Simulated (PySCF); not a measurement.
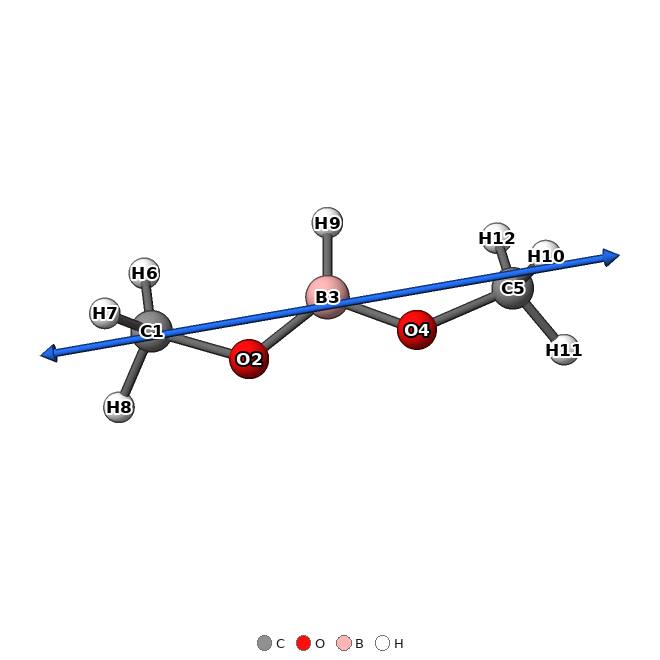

The double arrow shows the direction of the transition dipole to excited singlet state 1 (its length means nothing). Geometry: a frame of a GFN2-xTB molecular-dynamics simulation, not a minimum. Method: TDDFT PBE0/def2-SVPD, vertical, gas phase, core orbitals frozen in the response (PySCF 2.14.0).

### How is the transition polarised?

Close to the long direction C1···C5.

### Give its energy, strength and character.

7.42 eV (167 nm), oscillator strength 0.12, mainly HOMO → LUMO (weight 0.75); transition dipole 2.04 D.

Timing: the TDDFT PBE0/def2-SVPD run behind this (12 atoms in its input) took 32 s (wall time) on one thread (processor not recorded).
